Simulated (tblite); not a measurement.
# Geometry relaxation of C2H9Ge2 (part 1 of 2)

The run: geometry relaxation of C2H9Ge2, multiplicity 2. Method and program: GFN2-xTB geometry optimisation, gas phase (tblite 0.8.0).

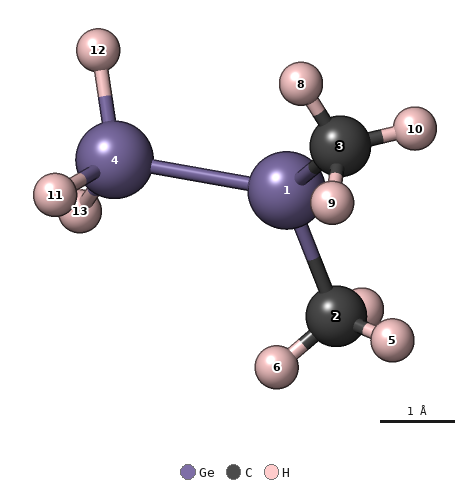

*The starting structure (ball-and-stick view, seen at a tilt; atoms are numbered from 1 in the order of the input). Sticks mark near contacts.*

Input:
```
{"job": {"kind": "relax", "xc": "GFN2-xTB", "basis": "xTB"}, "charge": 0, "multiplicity": 2}
Ge    -0.765803    -0.286832    -1.131680
C      0.564670    -1.310907    -0.162267
C     -1.465613    -1.128351    -2.714898
Ge    -0.391686     2.074499    -1.235924
H      0.653316    -2.250962    -0.600584
H      1.484241    -0.784515    -0.218612
H      0.298352    -1.386703     0.861492
H     -2.058967    -0.436406    -3.231210
H     -0.666507    -1.418276    -3.313090
H     -2.039947    -1.952122    -2.429258
H      0.400325     2.409408    -2.482528
H     -1.716762     2.781734    -1.321243
H      0.340832     2.554531    -0.016333
```

The first line tells a small driver script what to run in tblite; the rest is the geometry in Å.

Machine: 1 CPU thread, shared host.

Launch command:
```bash
OMP_NUM_THREADS=1 python <driver script> task.json out
```

What the program printed:
```
step      E/eV     max force
  0    -344.07088    2.969
  1    -344.32787    2.415
  2    -344.54958    1.418
  3    -344.61723    1.034
  4    -344.67853    0.718
  5    -344.71514    0.545
  6    -344.74203    0.375
  7    -344.76208    0.410
  8    -344.77898    0.329
  9    -344.79574    0.409
 10    -344.81460    0.439
 11    -344.82798    0.372
 12    -344.83536    0.279
 13    -344.83881    0.149
 14    -344.84132    0.184
 15    -344.84399    0.140
 16    -344.84673    0.188
 17    -344.84942    0.188
 18    -344.85185    0.128
 19    -344.85382    0.115
 20    -344.85557    0.119
 21    -344.85804    0.144
 22    -344.86191    0.189
 23    -344.86654    0.212
 24    -344.87022    0.137
 25    -344.87248    0.120
 26    -344.87449    0.137
 27    -344.87684    0.157
 28    -344.87876    0.145
 29    -344.87982    0.076
 30    -344.88051    0.077
 31    -344.88132    0.087
 32    -344.88226    0.088
 33    -344.88305    0.071
 34    -344.88351    0.052
 35    -344.88375    0.035
 36    -344.88395    0.044
 37    -344.88426    0.067
 38    -344.88478    0.085
 39    -344.88555    0.082
 40    -344.88642    0.096
 41    -344.88719    0.081
 42    -344.88775    0.064
 43    -344.88817    0.062
 44    -344.88851    0.054
 45    -344.88873    0.037
 46    -344.88888    0.043
 47    -344.88905    0.040
 48    -344.88937    0.051
 49    -344.89002    0.069
 50    -344.89103    0.105
 51    -344.89215    0.108
 52    -344.89298    0.074
 53    -344.89348    0.067
 54    -344.89392    0.064
 55    -344.89448    0.073
 56    -344.89511    0.096
 57    -344.89575    0.093
 58    -344.89628    0.076
 59    -344.89692    0.049
 60    -344.89738    0.043
 61    -344.89758    0.034
 62    -344.89781    0.035
 63    -344.89797    0.035
 64    -344.89812    0.033
 65    -344.89827    0.034
 66    -344.89851    0.038
 67    -344.89892    0.055
 68    -344.89959    0.068
 69    -344.90041    0.063
 70    -344.90102    0.060
 71    -344.90070    0.137
 72    -344.90198    0.066
 73    -344.90243    0.053
 74    -344.90350    0.046
 75    -344.90440    0.064
 76    -344.90511    0.068
 77    -344.90560    0.080
 78    -344.90606    0.080
 79    -344.90658    0.049
 80    -344.90713    0.039
 81    -344.90734    0.055
 82    -344.90762    0.052
 83    -344.90800    0.047
 84    -344.90844    0.065
 85    -344.90900    0.074
 86    -344.90958    0.062
 87    -344.91001    0.043
 88    -344.91000    0.079
 89    -344.91037    0.025
 90    -344.91045    0.020
 91    -344.91056    0.021
 92    -344.91060    0.021
 93    -344.91069    0.027
 94    -344.91075    0.023
 95    -344.91081    0.021
 96    -344.91086    0.015
 97    -344.91091    0.017
 98    -344.91095    0.017
 99    -344.91100    0.019
100    -344.91103    0.015
101    -344.91106    0.012
102    -344.91107    0.013
103    -344.91109    0.012
104    -344.91112    0.016
105    -344.91116    0.018
106    -344.91120    0.015
107    -344.91123    0.014
108    -344.91126    0.016
109    -344.91130    0.016
110    -344.91135    0.018
111    -344.91141    0.015
112    -344.91143    0.021
113    -344.91146    0.012
114    -344.91147    0.009
115    -344.91149    0.008
116    -344.91150    0.011
117    -344.91151    0.012
118    -344.91151    0.011
119    -344.91152    0.013
120    -344.91154    0.017
121    -344.91157    0.018
122    -344.91161    0.014
123    -344.91165    0.013
124    -344.91168    0.016
125    -344.91171    0.018
126    -344.91175    0.018
127    -344.91180    0.015
128    -344.91183    0.012
129    -344.91185    0.010
130    -344.91186    0.008
```

Trajectory as extended XYZ (Å, eV, eV/Å), 27 frames, from step=0 to step=130:
```
13
Properties=species:S:1:pos:R:3:forces:R:3 step=0 energy=-344.07088
Ge   -0.7658   -0.2868   -1.1317   -1.8710   1.2620   1.9290
C     0.5647   -1.3109   -0.1623    0.3160   0.7510  -0.1310
C    -1.4656   -1.1284   -2.7149    0.4800   0.3900   0.1490
Ge   -0.3917    2.0745   -1.2359    0.3490  -0.4580  -0.4230
H     0.6533   -2.2510   -0.6006    0.3080  -1.5730  -0.4640
H     1.4842   -0.7845   -0.2186    0.9900   0.2400   0.0070
H     0.2984   -1.3867    0.8615   -0.2210  -0.2090   0.8260
H    -2.0590   -0.4364   -3.2312   -0.8650   0.8380  -0.7760
H    -0.6665   -1.4183   -3.3131    1.1870  -0.7280  -1.2950
H    -2.0399   -1.9521   -2.4293   -0.8180  -1.2840   0.2190
H     0.4003    2.4094   -2.4825   -0.0060   0.5210   0.1020
H    -1.7168    2.7817   -1.3212    0.2020   0.0780   0.0090
H     0.3408    2.5545   -0.0163   -0.0520   0.1750  -0.1520
13
Properties=species:S:1:pos:R:3:forces:R:3 step=5 energy=-344.71514
Ge   -0.9852   -0.2640   -0.9375    0.1110  -0.4970  -0.1940
C     0.5920   -1.3051   -0.1599   -0.2360   0.0450  -0.0400
C    -1.4556   -1.1257   -2.7345    0.0050   0.0720   0.2670
Ge   -0.3647    2.0574   -1.2684   -0.0800  -0.1910   0.0160
H     0.6779   -2.2980   -0.6008    0.0100   0.1670   0.0380
H     1.5491   -0.7852   -0.2188   -0.2130  -0.0370  -0.0730
H     0.3204   -1.4162    0.8861    0.2800  -0.1600   0.1470
H    -2.0895   -0.4263   -3.2773    0.0550  -0.1220  -0.0740
H    -0.6287   -1.4531   -3.3713   -0.1110   0.1860   0.2900
H    -2.0537   -1.9924   -2.4602   -0.0190  -0.0820  -0.2630
H     0.4123    2.4889   -2.4835    0.0570   0.2050   0.0040
H    -1.6723    2.7990   -1.3225    0.0890   0.2290  -0.0400
H     0.3345    2.5858   -0.0474    0.0520   0.1860  -0.0790
13
Properties=species:S:1:pos:R:3:forces:R:3 step=10 energy=-344.81460
Ge   -1.0335   -0.3455   -0.9078   -0.0820   0.2720   0.1320
C     0.5616   -1.3139   -0.1396    0.2090  -0.2840   0.1180
C    -1.4786   -1.1331   -2.7040   -0.1240  -0.2580  -0.3330
Ge   -0.3734    2.0119   -1.2774    0.0060   0.3010   0.0060
H     0.6835   -2.2901   -0.6033   -0.0600  -0.0250   0.0020
H     1.5007   -0.7751   -0.2513   -0.1360   0.1420  -0.0960
H     0.4058   -1.4692    0.9291    0.0260  -0.0180  -0.0750
H    -2.0844   -0.4471   -3.2989    0.0420  -0.0050   0.1620
H    -0.6136   -1.4110   -3.3057    0.0870   0.0630   0.1760
H    -2.0694   -2.0369   -2.5445    0.0380   0.0340  -0.0670
H     0.4228    2.5625   -2.4668   -0.0570  -0.1060   0.0940
H    -1.6288    2.8698   -1.3360    0.0810  -0.0330  -0.0210
H     0.3438    2.6427   -0.0898   -0.0300  -0.0820  -0.0970
13
Properties=species:S:1:pos:R:3:forces:R:3 step=15 energy=-344.84399
Ge   -1.0569   -0.3441   -0.8873   -0.0170   0.0360   0.0320
C     0.5616   -1.3386   -0.1284   -0.0840   0.0650  -0.0590
C    -1.4924   -1.1546   -2.7078    0.0460   0.0510   0.1220
Ge   -0.3776    2.0366   -1.2799   -0.0150  -0.1180  -0.0050
H     0.6785   -2.3042   -0.6078    0.0080  -0.0440  -0.0320
H     1.4610   -0.7476   -0.2822   -0.0220   0.0060  -0.0510
H     0.4438   -1.4967    0.9413   -0.0030  -0.0020  -0.0260
H    -2.0821   -0.4503   -3.2880   -0.0020   0.0320   0.0010
H    -0.5854   -1.3891   -3.2559    0.0730  -0.0050   0.0140
H    -2.0749   -2.0637   -2.5892    0.0250  -0.0500   0.0000
H     0.4219    2.5684   -2.4530    0.0400  -0.0560  -0.0750
H    -1.6092    2.8976   -1.3458   -0.1020   0.0790  -0.0140
H     0.3481    2.6515   -0.1121    0.0550   0.0060   0.0940
13
Properties=species:S:1:pos:R:3:forces:R:3 step=20 energy=-344.85557
Ge   -1.0804   -0.3351   -0.8648   -0.0400  -0.0810  -0.0020
C     0.5423   -1.3412   -0.1463    0.0040   0.0060   0.0070
C    -1.4824   -1.1540   -2.6844    0.0130   0.0120  -0.0020
Ge   -0.3876    2.0418   -1.2770   -0.0230   0.0390   0.0240
H     0.6722   -2.3115   -0.6186   -0.0480   0.0620  -0.0710
H     1.4277   -0.7340   -0.3186    0.0100  -0.0220  -0.0410
H     0.4564   -1.5053    0.9252   -0.0150   0.0360   0.0110
H    -2.0703   -0.4499   -3.2693    0.0390  -0.0050  -0.0210
H    -0.5578   -1.3746   -3.2142    0.0080   0.0580   0.0340
H    -2.0535   -2.0769   -2.6055    0.0400   0.0220   0.0780
H     0.4316    2.5355   -2.4706   -0.0480  -0.0670   0.0610
H    -1.6247    2.9257   -1.3550    0.1140  -0.0310   0.0050
H     0.3628    2.6446   -0.0971   -0.0560  -0.0310  -0.0840
13
Properties=species:S:1:pos:R:3:forces:R:3 step=25 energy=-344.87248
Ge   -1.1375   -0.3461   -0.8220    0.0170   0.0930   0.0070
C     0.5116   -1.3367   -0.1730    0.0090   0.0440  -0.0260
C    -1.4585   -1.1448   -2.6487    0.0100   0.0430  -0.0020
Ge   -0.4182    2.0292   -1.2616   -0.0070  -0.0830   0.0010
H     0.6309   -2.2909   -0.6788   -0.0950  -0.0240   0.0700
H     1.3799   -0.7244   -0.4007    0.0380   0.0470   0.0520
H     0.4702   -1.4975    0.9015    0.0860  -0.0480  -0.0480
H    -2.0321   -0.4493   -3.2550   -0.0600  -0.0620  -0.0460
H    -0.4995   -1.3186   -3.1303    0.0140  -0.0230  -0.0080
H    -1.9947   -2.0887   -2.5836    0.0170   0.0380  -0.0490
H     0.4212    2.4410   -2.4676   -0.0350  -0.0650   0.0420
H    -1.5986    2.9682   -1.3673    0.0000   0.0230   0.0020
H     0.3618    2.6236   -0.1089    0.0050   0.0160   0.0050
13
Properties=species:S:1:pos:R:3:forces:R:3 step=30 energy=-344.88051
Ge   -1.1571   -0.3314   -0.8045   -0.0090  -0.0500  -0.0140
C     0.5020   -1.3232   -0.1886   -0.0020   0.0150   0.0420
C    -1.4446   -1.1307   -2.6368   -0.0140  -0.0030  -0.0050
Ge   -0.4368    2.0126   -1.2479   -0.0010   0.0730   0.0250
H     0.5857   -2.2821   -0.6924   -0.0040   0.0240  -0.0140
H     1.3697   -0.7121   -0.4265    0.0140  -0.0330  -0.0140
H     0.4962   -1.5020    0.8819    0.0290   0.0100   0.0530
H    -2.0289   -0.4631   -3.2626   -0.0090   0.0090  -0.0440
H    -0.4719   -1.2955   -3.0954   -0.0170   0.0260  -0.0250
H    -1.9622   -2.0840   -2.5798    0.0020  -0.0310  -0.0070
H     0.4076    2.3733   -2.4576    0.0090  -0.0500  -0.0240
H    -1.5840    2.9887   -1.3718   -0.0160   0.0010   0.0010
H     0.3609    2.6147   -0.1140    0.0190   0.0090   0.0270
13
Properties=species:S:1:pos:R:3:forces:R:3 step=35 energy=-344.88375
Ge   -1.1668   -0.3333   -0.8001   -0.0040   0.0140   0.0040
C     0.5002   -1.3162   -0.1823    0.0020  -0.0150  -0.0100
C    -1.4455   -1.1269   -2.6403    0.0070  -0.0100  -0.0130
Ge   -0.4439    2.0189   -1.2348    0.0000  -0.0230   0.0120
H     0.5649   -2.2711   -0.6965    0.0190  -0.0160   0.0240
H     1.3709   -0.7164   -0.4382   -0.0080  -0.0030  -0.0100
H     0.5177   -1.5004    0.8883   -0.0150   0.0270  -0.0040
H    -2.0316   -0.4697   -3.2778   -0.0030  -0.0080   0.0300
H    -0.4675   -1.2787   -3.0920   -0.0040   0.0130  -0.0270
H    -1.9482   -2.0892   -2.5834    0.0050   0.0020  -0.0150
H     0.4033    2.3304   -2.4588   -0.0110  -0.0170   0.0180
H    -1.5847    3.0004   -1.3732    0.0080   0.0160   0.0000
H     0.3677    2.6174   -0.1071    0.0050   0.0210  -0.0080
13
Properties=species:S:1:pos:R:3:forces:R:3 step=40 energy=-344.88642
Ge   -1.1755   -0.3348   -0.7988    0.0230  -0.0930  -0.0050
C     0.4966   -1.3147   -0.1843    0.0070   0.0210   0.0080
C    -1.4381   -1.1267   -2.6451   -0.0080   0.0210  -0.0190
Ge   -0.4525    2.0169   -1.2113   -0.0380   0.0230   0.0230
H     0.5616   -2.2788   -0.6810   -0.0180  -0.0170   0.0410
H     1.3673   -0.7232   -0.4591   -0.0130   0.0180  -0.0060
H     0.5210   -1.4733    0.8909   -0.0020   0.0030  -0.0240
H    -2.0412   -0.4762   -3.2704   -0.0510   0.0490  -0.0150
H    -0.4651   -1.2531   -3.1154    0.0030  -0.0090   0.0270
H    -1.9293   -2.0955   -2.5958    0.0410  -0.0060   0.0080
H     0.3896    2.2701   -2.4459    0.0250   0.0150  -0.0290
H    -1.5758    3.0193   -1.3730    0.0320  -0.0220   0.0040
H     0.3775    2.6351   -0.1069   -0.0020  -0.0010  -0.0120
13
Properties=species:S:1:pos:R:3:forces:R:3 step=45 energy=-344.88873
Ge   -1.1838   -0.3563   -0.7965   -0.0140   0.0340  -0.0020
C     0.4956   -1.3146   -0.1840    0.0030  -0.0210   0.0030
C    -1.4377   -1.1230   -2.6543   -0.0080   0.0060  -0.0050
Ge   -0.4622    2.0137   -1.1925    0.0150  -0.0240  -0.0150
H     0.5574   -2.2910   -0.6566    0.0070  -0.0060   0.0120
H     1.3588   -0.7224   -0.4795   -0.0010  -0.0050  -0.0110
H     0.5289   -1.4525    0.8927    0.0110   0.0180   0.0190
H    -2.0589   -0.4736   -3.2660    0.0070  -0.0110   0.0020
H    -0.4628   -1.2307   -3.1252   -0.0060   0.0330   0.0000
H    -1.9054   -2.1038   -2.6118    0.0040   0.0070  -0.0040
H     0.3823    2.2312   -2.4370    0.0000   0.0050  -0.0010
H    -1.5615    3.0358   -1.3732   -0.0140  -0.0120  -0.0010
H     0.3857    2.6524   -0.1124   -0.0040  -0.0260   0.0020
13
Properties=species:S:1:pos:R:3:forces:R:3 step=50 energy=-344.89103
Ge   -1.1959   -0.3591   -0.7965    0.0640  -0.0710   0.0430
C     0.4937   -1.3188   -0.1798   -0.0460   0.0680   0.0080
C    -1.4393   -1.1082   -2.6618    0.0220  -0.0010   0.0360
Ge   -0.4641    1.9987   -1.1861   -0.0360   0.0480   0.0020
H     0.5559   -2.3123   -0.6169   -0.0220   0.0320   0.0280
H     1.3475   -0.7301   -0.5114   -0.0150  -0.0360  -0.0050
H     0.5431   -1.4095    0.9029    0.0080  -0.0030  -0.0410
H    -2.0799   -0.4721   -3.2647   -0.0380   0.0020  -0.0100
H    -0.4641   -1.1774   -3.1361    0.0420   0.0220  -0.0170
H    -1.8705   -2.1048   -2.6257   -0.0260  -0.0090  -0.0210
H     0.3778    2.1885   -2.4345    0.0130   0.0250  -0.0150
H    -1.5586    3.0313   -1.3734    0.0360  -0.0500   0.0000
H     0.3908    2.6390   -0.1121   -0.0030  -0.0260  -0.0090
13
Properties=species:S:1:pos:R:3:forces:R:3 step=55 energy=-344.89448
Ge   -1.2088   -0.3816   -0.7834   -0.0440   0.0390  -0.0440
C     0.4834   -1.3153   -0.1722    0.0370  -0.0160   0.0080
C    -1.4370   -1.0864   -2.6689    0.0060  -0.0160  -0.0060
Ge   -0.4706    1.9750   -1.1801    0.0100  -0.0270   0.0120
H     0.5425   -2.3342   -0.5440   -0.0540  -0.0020  -0.0180
H     1.3238   -0.7501   -0.5676    0.0370   0.0020  -0.0190
H     0.5720   -1.3424    0.9096    0.0000   0.0200   0.0330
H    -2.1182   -0.4744   -3.2565    0.0220  -0.0010   0.0610
H    -0.4596   -1.0827   -3.1484   -0.0240  -0.0110   0.0000
H    -1.8161   -2.1051   -2.6603    0.0220  -0.0110  -0.0260
H     0.3737    2.1365   -2.4323   -0.0010   0.0220   0.0020
H    -1.5466    3.0162   -1.3762   -0.0170   0.0080  -0.0090
H     0.3980    2.6095   -0.1160    0.0060  -0.0070   0.0050
```

The GFN2-xTB geometry optimisation behind this (13 atoms in its input) needed 1.8 s of wall time on one thread of Arm Neoverse V2. The machine was shared with other jobs.
